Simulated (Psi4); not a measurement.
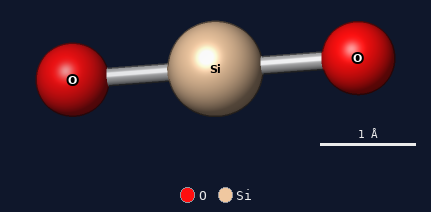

The starting structure (ball-and-stick view, seen at a tilt). Bond lengths as drawn: O–Si 1.53 Å.

# Geometry relaxation of SiO2 (charge −1) (part 1 of 4)

The run: geometry relaxation of SiO2, charge −1, multiplicity 2. Method and program: B3LYP/def2-SVPD, UKS (Psi4 1.11).

The geometry was optimised with B3LYP/def2-SVPD.

## Output
```
Psi4 1.11 release

gradient() will perform analytic gradient computation.

   => Loading Basis Set <=

    Name: DEF2-SVPD
    Role: ORBITAL
    Keyword: BASIS

         ---------------------------------------------------------
                                   SCF
                              UKS Reference
                        1 Threads,   1525 MiB Core
         ---------------------------------------------------------

  ==> Geometry <==

    Molecular point group: c1
    Full point group: C_inf_v

    Geometry (in Angstrom), charge = -1, multiplicity = 2:

       Center              X                  Y                   Z               Mass
    ------------   -----------------  -----------------  -----------------  -----------------
         O           -0.000001554830     0.000000013005     1.526539964040    15.994914619570
         SI          -0.000001554830     0.000000013005     0.000000035442    27.976926534650
         O            0.000004274404    -0.000000035751    -1.526540026031    15.994914619570

  Running in c1 symmetry.

  Rotational constants: A = ************  B =      0.22614  C =      0.22614 [cm^-1]
  Rotational constants: A = ************  B =   6779.36322  C =   6779.36322 [MHz]
  Nuclear repulsion =   88.742755755905549

  Charge       = -1
  Multiplicity = 2
  Electrons    = 31
  Nalpha       = 16
  Nbeta        = 15

  ==> Algorithm <==

  SCF Algorithm Type is DF.
  DIIS enabled.
  MOM disabled.
  Fractional occupation disabled.
  Guess Type is SAD.
  Energy threshold   = 1.00e-08
  Density threshold  = 1.00e-08
  Integral threshold = 1.00e-12

  ==> Primary Basis <==

  Basis Set: DEF2-SVPD
    Blend: DEF2-SVPD
    Number of shells: 28
    Number of basis functions: 70
    Number of Cartesian functions: 76
    Spherical Harmonics?: true
    Max angular momentum: 2

  ==> DFT Potential <==

   => LibXC <=

    Version 7.1.2

   => Composite Functional: B3LYP <=

    B3LYP Hyb-GGA Exchange-Correlation Functional

    Deriv               =              1
    GGA                 =           TRUE
    Meta                =          FALSE

    Exchange Hybrid     =           TRUE
    MP2 Hybrid          =          FALSE

   => Exchange Functionals <=

    0.0800   Slater exchange
    0.7200         Becke 88

   => Exact (HF) Exchange <=

    0.2000               HF

   => Correlation Functionals <=

    0.1900   Vosko, Wilk & Nusair (VWN5_RPA)
    0.8100   Lee, Yang & Parr

   => LibXC Density Thresholds  <==

    XC_HYB_GGA_XC_B3LYP:  1.00E-15

   => Molecular Quadrature <=

    Radial Scheme          =       TREUTLER
    Pruning Scheme         =           NONE
    Nuclear Scheme         =       TREUTLER

    Blocking Scheme        =         OCTREE
    BS radius alpha        =              1
    Pruning alpha          =              1
    Radial Points          =             75
    Spherical Points       =            302
    Total Points           =          65788
    Total Blocks           =            564
    Max Points             =            255
    Max Functions          =             69
    Weights Tolerance      =       1.00E-15

   => Loading Basis Set <=

    Name: (DEF2-SVPD AUX)
    Role: JKFIT
    Keyword: DF_BASIS_SCF

  ==> Integral Setup <==

  DFHelper Memory: AOs need 0.012 GiB; user supplied 1.001 GiB.
  SCF_SUBTYPE=INCORE selected. In-core MEM_DF algorithm will be used.
  Using in-core AOs.

  ==> MemDFJK: Density-Fitted J/K Matrices <==

    J tasked:                   Yes
    K tasked:                   Yes
    wK tasked:                   No
    Memory [MiB]:              1024
    Algorithm:                 Core
    Schwarz Cutoff:           1E-12
    Mask sparsity (%):       0.7755
    Fitting Condition:        1E-10

   => Auxiliary Basis Set <=

  Basis Set: (DEF2-SVPD AUX)
    Blend: DEF2-UNIVERSAL-JKFIT
    Number of shells: 88
    Number of basis functions: 282
    Number of Cartesian functions: 341
    Spherical Harmonics?: true
    Max angular momentum: 4

  Cached 100.0% of DFT collocation blocks in 0.117 [GiB].

  Minimum eigenvalue in the overlap matrix is 3.1176449180E-04.
  Reciprocal condition number of the overlap matrix is 5.6114938498E-05.
    Using symmetric orthogonalization.

  ==> Pre-Iterations <==

  SCF Guess: Superposition of Atomic Densities via on-the-fly atomic UHF (no occupation information).

   -------------------------
    Irrep   Nso     Nmo
   -------------------------
     A         70      70
   -------------------------
    Total      70      70
   -------------------------

  ==> Iterations <==

                           Total Energy        Delta E     RMS |[F,P]|

   @DF-UKS iter SAD:  -439.15468759245681   -4.39155e+02   0.00000e+00
   @DF-UKS iter   1:  -439.21965554104253   -6.49679e-02   1.69554e-02 ADIIS/DIIS
   @DF-UKS iter   2:  -435.25300038506731    3.96666e+00   3.92732e-02 ADIIS/DIIS
   @DF-UKS iter   3:  -439.79712511672483   -4.54412e+00   3.47986e-03 ADIIS/DIIS
   @DF-UKS iter   4:  -439.81659287154537   -1.94678e-02   8.13992e-04 ADIIS/DIIS
   @DF-UKS iter   5:  -439.81772104011134   -1.12817e-03   4.82089e-04 ADIIS/DIIS
   @DF-UKS iter   6:  -439.81819219100282   -4.71151e-04   5.52177e-05 DIIS
   @DF-UKS iter   7:  -439.81819870844043   -6.51744e-06   6.78391e-06 DIIS
   @DF-UKS iter   8:  -439.81819880506856   -9.66281e-08   2.06843e-06 DIIS
   @DF-UKS iter   9:  -439.81819881441010   -9.34153e-09   6.86794e-07 DIIS
   @DF-UKS iter  10:  -439.81819881531703   -9.06937e-10   1.98265e-07 DIIS
   @DF-UKS iter  11:  -439.81819881541588   -9.88507e-11   1.39512e-08 DIIS
   @DF-UKS iter  12:  -439.81819881541873   -2.84217e-12   3.90675e-09 DIIS
  Energy and wave function converged.

  ==> Post-Iterations <==

   Electrons on quadrature grid:
      Nalpha   =   16.0000056707 ; deviation = 5.671e-06
      Nbeta    =   15.0000057791 ; deviation = 5.779e-06
      Ntotal   =   31.0000114498 ; deviation = 1.145e-05

   @Spin Contamination Metric:   4.436898627E-03
   @S^2 Expected:                7.500000000E-01
   @S^2 Observed:                7.544368986E-01
   @S   Expected:                5.000000000E-01
   @S   Observed:                5.000000000E-01

    Orbital Energies [Eh]
    ---------------------

    Alpha Occupied:

       1A    -65.952343     2A    -18.920400     3A    -18.920395
       4A     -5.112699     5A     -3.475939     6A     -3.475939
       7A     -3.471344     8A     -0.743422     9A     -0.720503
      10A     -0.244053    11A     -0.179817    12A     -0.155925
      13A     -0.155925    14A     -0.114375    15A     -0.114375
      16A      0.022909

    Alpha Virtual:

      17A      0.181893    18A      0.181893    19A      0.183576
      20A      0.251239    21A      0.257134    22A      0.269452
      23A      0.269452    24A      0.275065    25A      0.275065
      26A      0.281214    27A      0.281214    28A      0.339056
      29A      0.422573    30A      0.467633    31A      0.467633
      32A      0.512383    33A      0.623942    34A      0.629368
      35A      0.629368    36A      0.662276    37A      0.662276
      38A      0.668407    39A      0.668407    40A      0.673113
      41A      0.737028    42A      0.737028    43A      0.800111
      44A      0.857892    45A      0.857892    46A      0.874560
      47A      0.874560    48A      0.991548    49A      1.055367
      50A      1.055367    51A      1.136896    52A      1.414008
      53A      1.414008    54A      1.439603    55A      1.447467
      56A      1.591927    57A      1.591927    58A      1.609750
      59A      1.771604    60A      1.959233    61A      3.016095
      62A      3.016115    63A      3.039282    64A      3.039282
      65A      3.051874    66A      3.051894    67A      3.162464
      68A      3.162464    69A      3.504424    70A      3.750326

    Beta Occupied:

       1A    -65.951304     2A    -18.916560     3A    -18.916554
       4A     -5.110927     5A     -3.474192     6A     -3.474192
       7A     -3.470504     8A     -0.731179     9A     -0.708856
      10A     -0.229296    11A     -0.162647    12A     -0.148734
      13A     -0.148734    14A     -0.114173    15A     -0.114173

    Beta Virtual:

      16A      0.092273    17A      0.196405    18A      0.204058
      19A      0.204058    20A      0.251299    21A      0.259187
      22A      0.278534    23A      0.278534    24A      0.279270
      25A      0.279270    26A      0.282768    27A      0.282768
      28A      0.341132    29A      0.432731    30A      0.470441
      31A      0.470441    32A      0.515972    33A      0.630214
      34A      0.630214    35A      0.635985    36A      0.674563
      37A      0.674563    38A      0.678124    39A      0.681085
      40A      0.681085    41A      0.740084    42A      0.740084
      43A      0.803846    44A      0.874858    45A      0.874858
      46A      0.879004    47A      0.879004    48A      1.001449
      49A      1.058088    50A      1.058088    51A      1.144303
      52A      1.416779    53A      1.416779    54A      1.442400
      55A      1.459633    56A      1.593360    57A      1.593360
      58A      1.612065    59A      1.784672    60A      1.969178
      61A      3.015252    62A      3.015272    63A      3.048212
      64A      3.048212    65A      3.051126    66A      3.051146
      67A      3.171512    68A      3.171512    69A      3.514222
      70A      3.761564

    Final Occupation by Irrep:
              A
    DOCC [    15 ]
    SOCC [     1 ]
    NA   [    16 ]
    NB   [    15 ]

  @DF-UKS Final Energy:  -439.81819881541873

   => Energetics <=

    Nuclear Repulsion Energy =             88.7427557559055487
    One-Electron Energy =                -791.6171354107445950
    Two-Electron Energy =                 293.9597377669260254
    DFT Exchange-Correlation Energy =     -30.9035569275057540
    Empirical Dispersion Energy =           0.0000000000000000
    VV10 Nonlocal Energy =                  0.0000000000000000
    Total Energy =                       -439.8181988154187252

  UHF NO Occupations:
  HONO-2 :   14  A 1.9990430
  HONO-1 :   15  A 1.9990430
  HONO-0 :   16  A 1.0000000
  LUNO+0 :   17  A 0.0009570
  LUNO+1 :   18  A 0.0009570
  LUNO+2 :   19  A 0.0001915
  LUNO+3 :   20  A 0.0000704

Computation Completed

Properties will be evaluated at   0.000000,   0.000000,   0.000000 [a0]

Properties computed using the SCF density matrix

 Multipole Moments:

 ------------------------------------------------------------------------------------
     Multipole            Electronic (a.u.)      Nuclear  (a.u.)        Total (a.u.)
 ------------------------------------------------------------------------------------

 L = 1.  Multiply by 2.5417464519 to convert [e a0] to [Debye]
 Dipole X            :          0.0000014           -0.0000000            0.0000013
 Dipole Y            :         -0.0000000            0.0000000           -0.0000000
 Dipole Z            :          0.0000002            0.0000000            0.0000002
 Magnitude           :                                                    0.0000014

 ------------------------------------------------------------------------------------

	total time  =          2 seconds =       0.03 minutes

         ------------------------------------------------------------
                                   SCF GRAD
         ------------------------------------------------------------

  ==> Geometry <==

    Molecular point group: c1
    Full point group: C_inf_v

    Geometry (in Angstrom), charge = -1, multiplicity = 2:

       Center              X                  Y                   Z               Mass
    ------------   -----------------  -----------------  -----------------  -----------------
         O           -0.000001554830     0.000000013005     1.526539964040    15.994914619570
         SI          -0.000001554830     0.000000013005     0.000000035442    27.976926534650
         O            0.000004274404    -0.000000035751    -1.526540026031    15.994914619570

  Nuclear repulsion =   88.742755755905563

  ==> Basis Set <==

  Basis Set: DEF2-SVPD
    Blend: DEF2-SVPD
    Number of shells: 28
    Number of basis functions: 70
    Number of Cartesian functions: 76
    Spherical Harmonics?: true
    Max angular momentum: 2

  ==> DFJKGrad: Density-Fitted SCF Gradients <==

    Gradient:                    1
    J tasked:                  Yes
    K tasked:                  Yes
    wK tasked:                  No
    Integrals threads:           1
    Memory [MiB]:             1144
    Schwarz Cutoff:          1E-12
    Fitting Condition:       1E-10

   => Auxiliary Basis Set <=

  Basis Set: (DEF2-SVPD AUX)
    Blend: DEF2-UNIVERSAL-JKFIT
    Number of shells: 88
    Number of basis functions: 282
    Number of Cartesian functions: 341
    Spherical Harmonics?: true
    Max angular momentum: 4

   => Molecular Quadrature <=

    Radial Scheme          =       TREUTLER
    Pruning Scheme         =           NONE
    Nuclear Scheme         =       TREUTLER

    Blocking Scheme        =         OCTREE
    BS radius alpha        =              1
    Pruning alpha          =              1
    Radial Points          =             75
    Spherical Points       =            302
    Total Points           =          65788
    Total Blocks           =            564
    Max Points             =            255
    Max Functions          =             69
    Weights Tolerance      =       1.00E-15

  -Total Gradient:
     Atom            X                  Y                   Z
    ------   -----------------  -----------------  -----------------
       1       -0.000000246254     0.000000002046    -0.042576961407
       2        0.000000655896    -0.000000005458     0.000000130885
       3       -0.000000408837     0.000000003405     0.042576830526

	total time  =          0 seconds =       0.00 minutes

    			-----------------------------------------

    			 OPTKING 3.0: for geometry optimizations

    			        with contributions from

    			-----------------------------------------

	                            ===> Fragment 1 <==

	 Z (Atomic Numbers)          Masses                          Geom
	       8.000000            15.994915         -0.00000294  0.00000002  2.88474245
	      14.000000            27.976927         -0.00000294  0.00000002  0.00000007
	       8.000000            15.994915          0.00000808 -0.00000007 -2.88474257

	 - Coordinate -           - BOHR/RAD -       - ANG/DEG -
	 R(1,2)           =         2.884742           1.526540
	 R(2,3)           =         2.884743           1.526540
	 L(1,2,3)         =         3.141589         179.999781
	 l(1,2,3)         =         3.141593         180.000002

	        --- Internal Coordinate Step in ANG or DEG, aJ/ANG or AJ/DEG ---
	-------------------------------------------------------------------------------
	           Coordinate      Previous         Force          Change          New
	           ----------      --------        ------          ------        ------
	               R(1,2)       1.52654        0.35078        0.03263       1.55917
	               R(2,3)       1.52654        0.35078        0.03263       1.55917
	             L(1,2,3)     179.99978       -0.00000       -0.00016     179.99962
	             l(1,2,3)     180.00000        0.00000        0.00000     180.00000
	-------------------------------------------------------------------------------

	                                 ==> Convergence Check <==

	Measures of convergence in internal coordinates in au.

	Criteria marked as inactive (o), active & met (*), and active & unmet ( ).

	----------------------------------------------------------------------------------------------~
	   Step    Total Energy     Delta E     Max Force     RMS Force      Max Disp      RMS Disp   ~
	----------------------------------------------------------------------------------------------~
	  Convergence Criteria     1.00e-06 *    3.00e-04 *             o    1.20e-03 *             o~
	----------------------------------------------------------------------------------------------~
	     1    -439.81819882   -4.40e+02      4.26e-02      3.01e-02 o    6.17e-02      4.36e-02 o  ~
	----------------------------------------------------------------------------------------------

Next Geometry in Ang
	Fragment 1 (Ang)

	    O  -0.0000008724   0.0000000073   1.5591725847
	   Si  -0.0000030444   0.0000000254   0.0000000080
	    O   0.0000050815  -0.0000000425  -1.5591726192

    Structure for next step:
    Molecular point group: c1
    Full point group: C_inf_v

    Geometry (in Angstrom), charge = -1, multiplicity = 2:

    O           -0.000002746836     0.000000000091     1.559172590143
    SI          -0.000002746836     0.000000000091     0.000000013454
    O            0.000007551364    -0.000000000251    -1.559172613676

gradient() will perform analytic gradient computation.

  ==> Geometry <==

    Molecular point group: c1
    Full point group: C_inf_v

    Geometry (in Angstrom), charge = -1, multiplicity = 2:

       Center              X                  Y                   Z               Mass
    ------------   -----------------  -----------------  -----------------  -----------------
         O           -0.000002746836     0.000000000091     1.559172590143    15.994914619570
         SI          -0.000002746836     0.000000000091     0.000000013454    27.976926534650
         O            0.000007551364    -0.000000000251    -1.559172613676    15.994914619570

  Running in c1 symmetry.
```

The Psi4 run behind this (3 atoms in its input) needed 11 s of wall time on one thread of AMD EPYC 9R45 (Zen 5). Launch command: `psi4 -i calc.dat -o calc.out -n 1`. The host was shared, so the time is rough.
